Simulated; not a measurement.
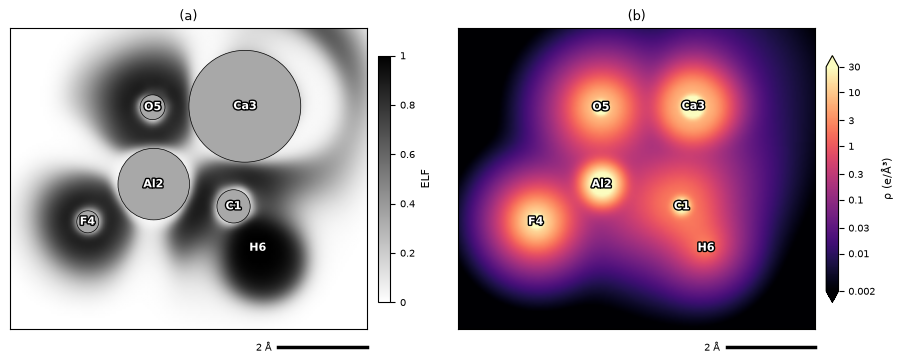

CHAlCaFO (charge −1). (a) ELF; (b) electron density on the molecular plane. Grey discs cover the atomic cores in the ELF map.

Geometry: PBE0-D3(BJ)/def2-SVPD; the highest occupied orbital lies above zero, a sign that basis and functional describe the outermost electron poorly.

The calculation used an electronic-structure code, isolated molecule in a Gaussian basis; Kohn-Sham density functional theory, functional PBE0.

```yaml
atoms:
  - { symbol: C, position_ang: [-3.2849, 0.5397, -1.1880] }
  - { symbol: Al, position_ang: [-3.6853, -0.3240, 0.4344] }
  - { symbol: Ca, position_ang: [-1.6304, -1.0370, -1.1904] }
  - { symbol: F, position_ang: [-4.9018, -0.1307, 1.6382] }
  - { symbol: O, position_ang: [-2.5830, -1.6666, 0.5624] }
  - { symbol: H, position_ang: [-3.5639, 1.5029, -1.6378] }
```

Q: Read the bonding off the picture.

A: The plane passes through C, Al, Ca, F, O and H nuclei. Al–F (1.72 Å): the density is about 0.76 e/Å³ at the midpoint; the ELF peaks at about 0.85 in the valence shell of F, 0.6 Å from its nucleus, and is about 0.35 at the midpoint. Al–O (1.74 Å): ρ is about 0.84 e/Å³ halfway; the ELF peaks at about 0.85 in the valence shell of O, 0.6 Å from its nucleus, and is about 0.50 at the midpoint. C–Al (1.88 Å): ρ at the midpoint is about 0.72 e/Å³; the ELF peaks at about 0.90 between the atoms: a polar covalent bond. Ca–O (2.09 Å): the density is about 0.52 e/Å³ at the midpoint; the ELF peaks at about 0.85 in the valence shell of O, 0.6 Å from its nucleus, and drops to about 0.15 between the two atoms (a largely ionic contact). C–Ca (2.29 Å): ρ is about 0.39 e/Å³ halfway; the ELF peaks at about 0.80 in the valence shell of C, 0.7 Å from its nucleus, and is about 0.20 at the midpoint. The ELF also peaks beside F4, away from the bonds: lone-pair regions.

Timing: the run behind this (6 atoms in its input) needed 12 s on 2 threads of Arm Neoverse V1. Launch command: `dft run input.yaml --threads 2 --pin off --max-ram 4350MiB --events-out events.jsonl --progress --plain --runs-dir runs`. The host was shared with other jobs. The program was a development build.
